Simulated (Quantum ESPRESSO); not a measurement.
# Band gap under strain: puckered GeS monolayer

Runs of a puckered GeS monolayer, by PBE in Quantum ESPRESSO; each point is a run of its own.

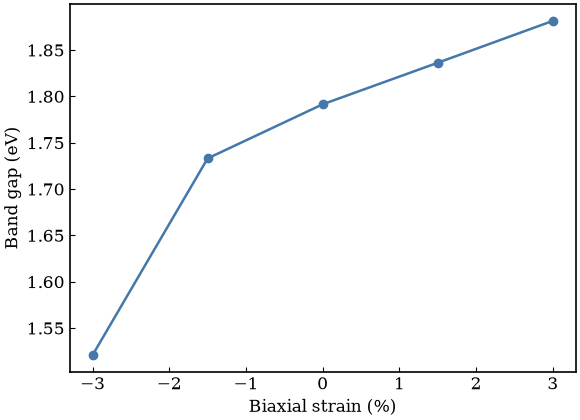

The gap is 1.79 eV in the starting cell, from which the strain counts, 1.52 eV at −3 % and 1.88 eV at +3 %. The gaps are taken between the mesh's k-points, so a finer mesh can make them a little smaller.

| Biaxial strain (%) | Band gap (eV) |
| --- | --- |
| −3 | 1.52 |
| −1.5 | 1.73 |
| 0 | 1.79 |
| 1.5 | 1.84 |
| 3 | 1.88 |

Unless a measurement is named, the values are calculated.

Cost of the run (Quantum ESPRESSO, whole script of 5 runs, PBE, GeS, k-mesh 8×12×1, cutoff 40 Ry): 17 min of wall time on 2 MPI ranks of Arm Neoverse V1, shared host.

[This study's Quantum ESPRESSO runs used version 7.5.]
